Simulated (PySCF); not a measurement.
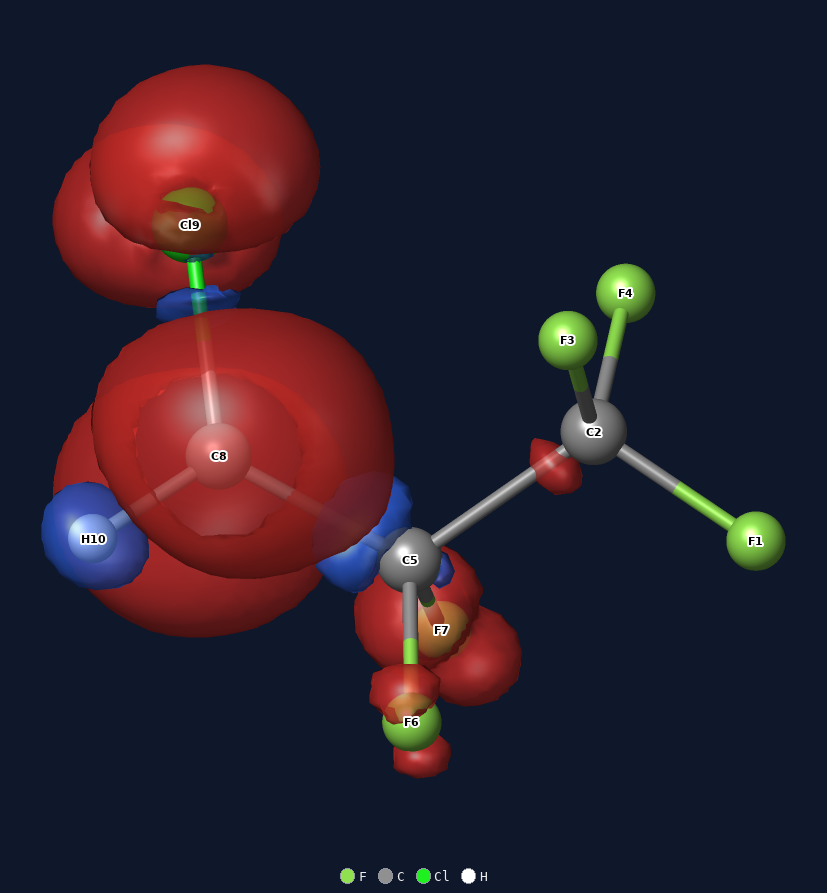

C3HClF5 (SMILES FC(F)(F)C(F)(F)[CH]Cl) (doublet). Isosurfaces of the spin density at +0.02 (red) and −0.02 e/Å³ (blue), seen across its widest extent.

Geometry: GFN2-xTB.

All numbers below come from PySCF 2.14.0, density-fitted response routines, UKS B3LYP, pcH-1 on C Cl F H, non-relativistic, mean-field spin-orbit, GIAO.

```xyz
10

F    -2.1468   -0.4528   -0.5696
C    -1.1072   -0.2436    0.2278
F    -1.3830    0.8198    0.9870
F    -0.9952   -1.2957    1.0368
C     0.2030   -0.0114   -0.5880
F    -0.0745    0.8592   -1.5857
F     0.4738   -1.2032   -1.2206
C     1.3363    0.4933    0.2136
Cl    1.6831   -0.1496    1.7157
H     2.0194    1.1885   -0.2397
```

### Describe the spin distribution.

The unpaired spin (1 electron) lies mostly on C8 (about 0.6) and Cl9 (about 0.2), in electrons by Hirshfeld's partition.

Timing: the PySCF run behind this (10 atoms in its input) took 86 s on one thread of Arm Neoverse V1, with a peak memory of 0.89 GiB. The host was shared with other jobs.
